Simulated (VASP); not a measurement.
Geometry relaxation of Cd2CuO3 (part 1 of 5)

System: Cd2CuO3 (6 atoms in the cell).
Method: Kohn-Sham DFT of a periodic cell, PBE, VASP PAW PBE potentials, recommended, no spin polarisation (VASP 6.6.1).

The structure was made by a generator; it need not be a known phase.

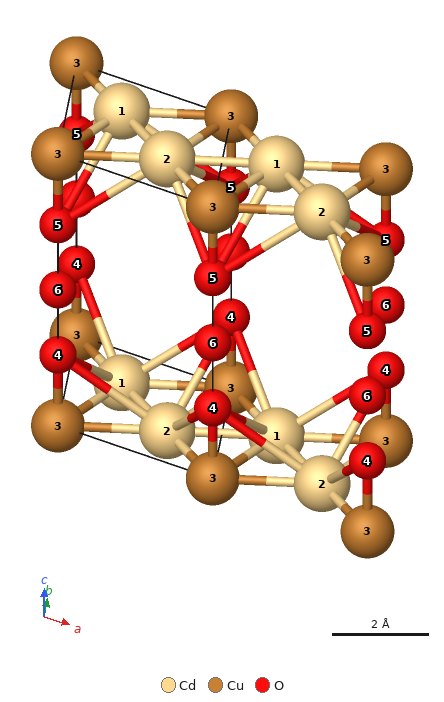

*The structure as given in the input (ball-and-stick view of the cell of the calculation, repeated 2 × 1 × 1, seen at an oblique angle; atoms are numbered from 1 in the order of the input). An atom can appear more than once, as a periodic image.*

### Results in brief

```json
{"quantity": "outcome", "value": "converged"}
{"quantity": "space group (tolerance 0.01 Å)", "value": "P6/mmm (191)"}
{"quantity": "electrons treated", "value": "53"}
{"quantity": "free energy", "value": "−16.8231 eV"}
{"quantity": "gap on the k-point mesh", "value": "none (metallic)"}
{"quantity": "pressure", "value": "−0.22 GPa"}
{"quantity": "final volume", "value": "132.35 Å³"}
{"quantity": "largest force (length of the vector) at the end", "value": "0.011 eV/Å"}
{"quantity": "final cell", "value": "a = 4.720 Å, b = 4.720 Å, c = 6.859 Å, α = 90.00°, β = 90.00°, γ = 120.00°"}
{"quantity": "hardware", "value": "1 thread of Intel Xeon (Sapphire Rapids), 176 GiB of memory available, shared host"}
{"quantity": "wall time", "value": "3.9 min"}
{"quantity": "peak memory", "value": "0.17 GiB"}
```

### Notes

The run has no spin polarisation, so a magnetic state may lie lower. The k-point mesh may be coarse for a cell of this size, so the results may not be converged. The volume changed by more than 5 % on the plane waves of the start, so the result carries a basis error; a second relaxation from the end is advised.

### INCAR
```
SYSTEM = Cd2CuO3
PREC = Normal ; ENCUT = 520
EDIFF = 1E-4 ; ISMEAR = 0
SIGMA = 0.15 ; LREAL = .FALSE.
LASPH = .TRUE. ; NELM = 60
ALGO = Fast ; ISIF = 3
LWAVE = .FALSE. ; LCHARG = .FALSE.
GGA = PE ; IBRION = 2
NSW = 24 ; EDIFFG = -0.08
```

### KPOINTS
```
Automatic mesh
0
G
  4 4 2
  0 0 0
```

### POSCAR
```
Cd2CuO3
1.0
    3.9786494200      0.0000000000      0.0000000000
   -1.9893247100      3.4456114700      0.0000000000
    0.0000000000      0.0000000000      6.4699215700
Cd Cu O
2 1 3
Direct
    0.3333333300      0.6666666700      0.0000000000
    0.6666666700      0.3333333300      0.0000000000
    0.0000000000      0.0000000000      0.0000000000
    0.0000000000      0.0000000000      0.2602589900
    0.0000000000      0.0000000000      0.7397410100
    0.0000000000      0.0000000000      0.5000000000
```

Command:
```bash
cat potpaw_PBE.64/Cd/POTCAR potpaw_PBE.64/Cu/POTCAR potpaw_PBE.64/O/POTCAR > POTCAR
mpirun -np 1 vasp_std > vasp.out
```

### OSZICAR
```
N       E                     dE             d eps       ncg     rms          rms(c)
DAV:   1     0.610328883976E+03    0.61033E+03   -0.27445E+04   496   0.202E+03
DAV:   2     0.530999724256E+02   -0.55723E+03   -0.53766E+03   538   0.513E+02
DAV:   3    -0.145663137423E+02   -0.67666E+02   -0.65786E+02   618   0.176E+02
DAV:   4    -0.174370874324E+02   -0.28708E+01   -0.28541E+01   524   0.370E+01
DAV:   5    -0.175505964255E+02   -0.11351E+00   -0.11315E+00   708   0.735E+00    0.272E+01
RMM:   6    -0.197220474369E+02   -0.21715E+01   -0.72053E+01   548   0.961E+01    0.240E+01
RMM:   7    -0.108915130758E+02    0.88305E+01   -0.22424E+01   520   0.498E+01    0.112E+01
RMM:   8    -0.101642392788E+02    0.72727E+00   -0.36901E+00   559   0.173E+01    0.850E+00
RMM:   9    -0.103264535186E+02   -0.16221E+00   -0.15900E+00   567   0.696E+00    0.366E+00
RMM:  10    -0.101509832203E+02    0.17547E+00   -0.48086E-01   550   0.684E+00    0.473E-01
RMM:  11    -0.101578354705E+02   -0.68523E-02   -0.99767E-02   555   0.190E+00    0.266E-01
RMM:  12    -0.101586273533E+02   -0.79188E-03   -0.14788E-02   537   0.920E-01    0.204E-01
RMM:  13    -0.101588656063E+02   -0.23825E-03   -0.63101E-03   449   0.806E-01    0.141E-01
RMM:  14    -0.101586538477E+02    0.21176E-03   -0.18662E-03   407   0.334E-01    0.164E-02
RMM:  15    -0.101587058422E+02   -0.51994E-04   -0.69842E-04   349   0.136E-01
   1 F= -.10158706E+02 E0= -.10135449E+02  d E =-.101587E+02
       N       E                     dE             d eps       ncg     rms          rms(c)
DAV:   1    -0.252100698636E+03   -0.24194E+03   -0.77358E+03   503   0.115E+03    0.269E+02
RMM:   2    -0.461611384908E+02    0.20594E+03   -0.50268E+02   583   0.213E+02    0.493E+01
RMM:   3    -0.393808706345E+02    0.67803E+01   -0.18784E+02   546   0.123E+02    0.971E+01
RMM:   4    -0.211911200677E+02    0.18190E+02   -0.69945E+01   561   0.554E+01    0.855E+01
RMM:   5    -0.193293702182E+02    0.18617E+01   -0.11850E+01   571   0.298E+01    0.671E+01
RMM:   6    -0.110869390287E+02    0.82424E+01   -0.72847E+00   546   0.170E+01    0.767E+00
RMM:   7    -0.101430450934E+02    0.94389E+00   -0.78685E+00   544   0.201E+01    0.147E+01
RMM:   8    -0.102018571093E+02   -0.58812E-01   -0.79953E-01   572   0.673E+00    0.254E+00
RMM:   9    -0.102208801928E+02   -0.19023E-01   -0.31482E-01   574   0.543E+00    0.568E+00
RMM:  10    -0.101883475860E+02    0.32533E-01   -0.12365E-01   607   0.236E+00    0.127E+00
RMM:  11    -0.101880638878E+02    0.28370E-03   -0.40570E-02   598   0.141E+00    0.476E-01
RMM:  12    -0.101873644801E+02    0.69941E-03   -0.10741E-02   575   0.579E-01    0.309E-01
RMM:  13    -0.101869928551E+02    0.37162E-03   -0.41502E-03   544   0.340E-01    0.204E-01
RMM:  14    -0.101871021510E+02   -0.10930E-03   -0.16002E-03   450   0.221E-01    0.220E-01
RMM:  15    -0.101871111043E+02   -0.89533E-05   -0.74842E-04   408   0.216E-01
   2 F= -.10187111E+02 E0= -.10133308E+02  d E =-.284053E-01
       N       E                     dE             d eps       ncg     rms          rms(c)
DAV:   1    -0.153173547932E+03   -0.14299E+03   -0.22950E+03   614   0.427E+02    0.131E+02
RMM:   2     0.925533999960E+02    0.24573E+03    0.23172E+02   672   0.510E+02    0.422E+01
RMM:   3     0.115672547501E+03    0.23119E+02   -0.96991E+01   666   0.133E+02    0.410E+01
RMM:   4     0.125750408410E+03    0.10078E+02   -0.49860E+01   712   0.736E+01    0.363E+01
RMM:   5     0.138101425511E+03    0.12351E+02   -0.78576E+01   737   0.529E+01    0.256E+01
RMM:   6     0.135761440845E+03   -0.23400E+01   -0.50279E+01   808   0.304E+01    0.229E+01
RMM:   7     0.132868320124E+03   -0.28931E+01   -0.18283E+01   787   0.170E+01    0.253E+01
RMM:   8     0.130492764002E+03   -0.23756E+01   -0.98999E+00   773   0.127E+01    0.396E+01
RMM:   9     0.127536421490E+03   -0.29563E+01   -0.54051E+00   818   0.296E+01    0.351E+01
RMM:  10     0.132291952278E+03    0.47555E+01   -0.21259E+01   850   0.246E+01    0.894E+00
RMM:  11     0.131440437745E+03   -0.85151E+00   -0.61487E+00   816   0.101E+01    0.184E+01
RMM:  12     0.131803429850E+03    0.36299E+00   -0.10794E+01   838   0.137E+01    0.474E+01
RMM:  13     0.132129919530E+03    0.32649E+00   -0.28751E+00   774   0.824E+00    0.447E+01
RMM:  14     0.132230110820E+03    0.10019E+00   -0.21421E+00   782   0.554E+00    0.475E+01
RMM:  15     0.132311120475E+03    0.81010E-01   -0.17255E+00   797   0.428E+00    0.492E+01
RMM:  16     0.132734975206E+03    0.42385E+00   -0.12301E+00   763   0.409E+00    0.435E+01
RMM:  17     0.132958083244E+03    0.22311E+00   -0.93182E-01   786   0.351E+00    0.375E+01
RMM:  18     0.132974542493E+03    0.16459E-01   -0.69869E-01   777   0.268E+00    0.352E+01
RMM:  19     0.133151232311E+03    0.17669E+00   -0.57606E-01   795   0.287E+00    0.288E+01
RMM:  20     0.133447428042E+03    0.29620E+00   -0.12384E+00   882   0.548E+00    0.547E+00
RMM:  21     0.133438722438E+03   -0.87056E-02   -0.43538E-01   839   0.301E+00    0.193E+00
RMM:  22     0.133437995081E+03   -0.72736E-03   -0.11213E-01   816   0.193E+00    0.200E+00
RMM:  23     0.133456623691E+03    0.18629E-01   -0.87927E-02   783   0.169E+00    0.224E+00
RMM:  24     0.133470366221E+03    0.13743E-01   -0.86472E-02   814   0.174E+00    0.122E+00
RMM:  25     0.133469127636E+03   -0.12386E-02   -0.49294E-02   766   0.130E+00    0.119E+00
RMM:  26     0.133467844881E+03   -0.12828E-02   -0.21672E-02   672   0.109E+00    0.879E-01
RMM:  27     0.133467901494E+03    0.56612E-04   -0.36724E-03   597   0.990E-01    0.677E-01
RMM:  28     0.133467510178E+03   -0.39132E-03   -0.11858E-02   716   0.103E+00    0.527E-01
RMM:  29     0.133469496237E+03    0.19861E-02    0.69411E-03   604   0.872E-01    0.247E-01
RMM:  30     0.133471684785E+03    0.21885E-02    0.11883E-02   550   0.873E-01    0.167E-01
RMM:  31     0.133472683957E+03    0.99917E-03   -0.18252E-03   552   0.787E-01    0.189E-01
RMM:  32     0.133474712327E+03    0.20284E-02    0.79496E-03   528   0.817E-01    0.383E-01
RMM:  33     0.133476213773E+03    0.15014E-02    0.23577E-03   488   0.767E-01    0.498E-01
RMM:  34     0.133478104064E+03    0.18903E-02    0.58357E-03   451   0.742E-01    0.666E-01
RMM:  35     0.133479800909E+03    0.16968E-02    0.33488E-03   451   0.731E-01    0.878E-01
RMM:  36     0.133481968413E+03    0.21675E-02    0.70173E-03   432   0.731E-01    0.109E+00
RMM:  37     0.133483647808E+03    0.16794E-02    0.11710E-03   454   0.743E-01    0.132E+00
RMM:  38     0.133486058519E+03    0.24107E-02    0.76240E-03   434   0.714E-01    0.154E+00
RMM:  39     0.133488277525E+03    0.22190E-02    0.45249E-03   426   0.717E-01    0.177E+00
RMM:  40     0.133491186589E+03    0.29091E-02    0.10237E-02   424   0.702E-01    0.201E+00
RMM:  41     0.133493889058E+03    0.27025E-02    0.66355E-03   422   0.713E-01    0.224E+00
RMM:  42     0.133497321354E+03    0.34323E-02    0.13144E-02   406   0.692E-01    0.251E+00
RMM:  43     0.133500639512E+03    0.33182E-02    0.10354E-02   434   0.707E-01    0.275E+00
RMM:  44     0.133505092380E+03    0.44529E-02    0.20435E-02   413   0.685E-01    0.300E+00
RMM:  45     0.133509256505E+03    0.41641E-02    0.15756E-02   431   0.719E-01    0.325E+00
RMM:  46     0.133514744236E+03    0.54877E-02    0.27223E-02   405   0.684E-01    0.352E+00
RMM:  47     0.133519807049E+03    0.50628E-02    0.21480E-02   438   0.734E-01    0.380E+00
RMM:  48     0.133526374210E+03    0.65672E-02    0.35052E-02   425   0.700E-01    0.410E+00
RMM:  49     0.133532752983E+03    0.63788E-02    0.31446E-02   403   0.716E-01    0.441E+00
RMM:  50     0.133540724512E+03    0.79715E-02    0.45551E-02   422   0.732E-01    0.473E+00
RMM:  51     0.133548799516E+03    0.80750E-02    0.44588E-02   427   0.717E-01    0.506E+00
RMM:  52     0.133558541728E+03    0.97422E-02    0.59689E-02   430   0.702E-01    0.542E+00
RMM:  53     0.133568574946E+03    0.10033E-01    0.61146E-02   402   0.755E-01    0.578E+00
RMM:  54     0.133580301070E+03    0.11726E-01    0.74886E-02   433   0.754E-01    0.618E+00
RMM:  55     0.133593305403E+03    0.13004E-01    0.85371E-02   430   0.779E-01    0.659E+00
RMM:  56     0.133608106260E+03    0.14801E-01    0.10090E-01   433   0.762E-01    0.705E+00
RMM:  57     0.133627344491E+03    0.19238E-01    0.12196E-01   447   0.805E-01    0.723E+00
RMM:  58     0.133645889446E+03    0.18545E-01    0.14237E-01   432   0.798E-01    0.790E+00
RMM:  59     0.133668950163E+03    0.23061E-01    0.17745E-01   422   0.797E-01    0.851E+00
RMM:  60     0.133695506377E+03    0.26556E-01    0.20830E-01   410   0.811E-01
   3 F= 0.13369551E+03 E0= 0.13370788E+03  d E =0.143854E+03
       N       E                     dE             d eps       ncg     rms          rms(c)
DAV:   1    -0.210794665688E+03   -0.34446E+03   -0.36038E+03   786   0.215E+02    0.886E+01
RMM:   2    -0.948066585731E+01    0.20131E+03   -0.38129E+02   613   0.139E+02    0.970E+01
RMM:   3    -0.353596520498E+01    0.59447E+01   -0.10308E+02   582   0.817E+01    0.738E+01
RMM:   4    -0.651256221885E+01   -0.29766E+01   -0.41176E+01   607   0.914E+01    0.410E+01
RMM:   5    -0.260474419886E+01    0.39078E+01   -0.16868E+01   659   0.184E+01    0.425E+01
RMM:   6    -0.439570176033E+01   -0.17910E+01   -0.79079E+00   640   0.135E+01    0.459E+01
RMM:   7    -0.485932404605E+01   -0.46362E+00   -0.21919E+00   707   0.668E+00    0.481E+01
RMM:   8    -0.612058260793E+01   -0.12613E+01   -0.12896E+01   764   0.301E+01    0.235E+01
RMM:   9    -0.919487007572E+01   -0.30743E+01   -0.36395E+01   836   0.325E+01    0.466E+01
RMM:  10    -0.670778592684E+01    0.24871E+01   -0.55543E+00   651   0.105E+01    0.398E+01
RMM:  11    -0.400807139711E+01    0.26997E+01   -0.30918E+00   640   0.829E+00    0.327E+01
RMM:  12    -0.865348567768E-01    0.39215E+01   -0.43230E+00   723   0.141E+01    0.202E+01
RMM:  13     0.168128131228E+01    0.17678E+01   -0.26158E+00   694   0.120E+01    0.115E+01
RMM:  14     0.223850670439E+01    0.55723E+00   -0.10485E+00   643   0.691E+00    0.763E+00
RMM:  15     0.221603367407E+01   -0.22473E-01   -0.11101E-01   687   0.149E+00    0.768E+00
RMM:  16     0.224873884408E+01    0.32705E-01   -0.15317E-01   642   0.126E+00    0.748E+00
RMM:  17     0.224580568385E+01   -0.29332E-02   -0.19968E-02   653   0.680E-01    0.737E+00
RMM:  18     0.227778532065E+01    0.31980E-01   -0.11266E-01   726   0.214E+00    0.502E+00
RMM:  19     0.230813778940E+01    0.30352E-01   -0.65003E-02   685   0.150E+00    0.360E+00
RMM:  20     0.242314481635E+01    0.11501E+00   -0.40686E-01   818   0.423E+00    0.116E+00
RMM:  21     0.243306878676E+01    0.99240E-02   -0.13323E-01   717   0.121E+00    0.523E-01
RMM:  22     0.241350800381E+01   -0.19561E-01   -0.13580E-01   768   0.246E+00    0.186E+00
RMM:  23     0.243609352128E+01    0.22586E-01    0.66913E-03   709   0.219E+00    0.709E-01
RMM:  24     0.243890868373E+01    0.28152E-02    0.32633E-02   613   0.499E-01    0.651E-01
RMM:  25     0.244205617669E+01    0.31475E-02    0.28634E-02   479   0.323E-01    0.510E-01
RMM:  26     0.244624185788E+01    0.41857E-02    0.25167E-02   609   0.559E-01    0.165E-01
RMM:  27     0.244825979743E+01    0.20179E-02    0.19729E-02   491   0.294E-01    0.109E-01
RMM:  28     0.245019017537E+01    0.19304E-02    0.18410E-02   426   0.281E-01    0.408E-02
RMM:  29     0.245176317229E+01    0.15730E-02    0.15248E-02   376   0.236E-01    0.154E-02
RMM:  30     0.245338054938E+01    0.16174E-02    0.15963E-02   355   0.215E-01    0.104E-02
RMM:  31     0.245493893705E+01    0.15584E-02    0.15392E-02   320   0.207E-01    0.123E-02
RMM:  32     0.245640082817E+01    0.14619E-02    0.14423E-02   310   0.204E-01    0.184E-02
RMM:  33     0.245779947670E+01    0.13986E-02    0.13781E-02   327   0.204E-01    0.209E-02
RMM:  34     0.245915452774E+01    0.13551E-02    0.13388E-02   334   0.194E-01    0.244E-02
RMM:  35     0.246040004374E+01    0.12455E-02    0.12236E-02   262   0.184E-01    0.254E-02
RMM:  36     0.246162253044E+01    0.12225E-02    0.12001E-02   256   0.181E-01    0.280E-02
RMM:  37     0.246268168625E+01    0.10592E-02    0.10402E-02   245   0.179E-01    0.306E-02
RMM:  38     0.246376389786E+01    0.10822E-02    0.10636E-02   235   0.177E-01    0.338E-02
RMM:  39     0.246471447255E+01    0.95057E-03    0.93055E-03   234   0.177E-01    0.363E-02
RMM:  40     0.246569557784E+01    0.98111E-03    0.96339E-03   210   0.162E-01    0.395E-02
RMM:  41     0.246656488912E+01    0.86931E-03    0.85173E-03   211   0.155E-01    0.418E-02
RMM:  42     0.246747643293E+01    0.91154E-03    0.89318E-03   196   0.158E-01    0.443E-02
RMM:  43     0.246829644355E+01    0.82001E-03    0.80146E-03   211   0.163E-01    0.466E-02
RMM:  44     0.246912212050E+01    0.82568E-03    0.80761E-03   207   0.161E-01    0.500E-02
RMM:  45     0.246987371595E+01    0.75160E-03    0.73370E-03   178   0.150E-01    0.524E-02
RMM:  46     0.247064159801E+01    0.76788E-03    0.75020E-03   172   0.150E-01    0.548E-02
RMM:  47     0.247135752619E+01    0.71593E-03    0.69662E-03   205   0.155E-01    0.565E-02
RMM:  48     0.247207388526E+01    0.71636E-03    0.69937E-03   174   0.146E-01    0.588E-02
RMM:  49     0.247274132765E+01    0.66744E-03    0.64916E-03   179   0.146E-01    0.608E-02
RMM:  50     0.247341300555E+01    0.67168E-03    0.65385E-03   179   0.145E-01    0.630E-02
RMM:  51     0.247405399725E+01    0.64099E-03    0.62207E-03   176   0.146E-01    0.646E-02
RMM:  52     0.247468315741E+01    0.62916E-03    0.61250E-03   186   0.143E-01    0.666E-02
RMM:  53     0.247527541577E+01    0.59226E-03    0.57483E-03   168   0.143E-01    0.683E-02
RMM:  54     0.247588608287E+01    0.61067E-03    0.59278E-03   170   0.142E-01    0.701E-02
RMM:  55     0.247646108958E+01    0.57501E-03    0.55743E-03   164   0.137E-01    0.714E-02
RMM:  56     0.247701847457E+01    0.55738E-03    0.54210E-03   174   0.141E-01    0.734E-02
RMM:  57     0.247755970977E+01    0.54124E-03    0.52518E-03   160   0.136E-01    0.750E-02
RMM:  58     0.247809616370E+01    0.53645E-03    0.51955E-03   159   0.137E-01    0.765E-02
RMM:  59     0.247860366067E+01    0.50750E-03    0.49175E-03   164   0.135E-01    0.782E-02
RMM:  60     0.247909851938E+01    0.49486E-03    0.48269E-03   182   0.135E-01
   4 F= 0.24790985E+01 E0= 0.25025905E+01  d E =0.126378E+02
       N       E                     dE             d eps       ncg     rms          rms(c)
DAV:   1    -0.209392650507E+02   -0.23418E+02   -0.24122E+02   649   0.436E+01    0.205E+01
RMM:   2    -0.123159879543E+02    0.86233E+01   -0.90061E+01   556   0.637E+01    0.163E+01
RMM:   3    -0.108708758343E+02    0.14451E+01   -0.15573E+01   523   0.361E+01    0.869E+00
RMM:   4    -0.105399795429E+02    0.33090E+00   -0.55505E+00   585   0.129E+01    0.584E+00
RMM:   5    -0.102150784867E+02    0.32490E+00   -0.18400E+00   588   0.564E+00    0.413E+00
RMM:   6    -0.100416678896E+02    0.17341E+00   -0.17510E+00   636   0.559E+00    0.149E+00
RMM:   7    -0.101146218079E+02   -0.72954E-01   -0.96695E-01   618   0.282E+00    0.126E+00
RMM:   8    -0.100756865746E+02    0.38935E-01   -0.15899E-01   556   0.274E+00    0.286E-01
RMM:   9    -0.100891822723E+02   -0.13496E-01   -0.17150E-01   578   0.142E+00    0.547E-01
RMM:  10    -0.100855423560E+02    0.36399E-02   -0.52598E-02   498   0.139E+00    0.126E-01
```
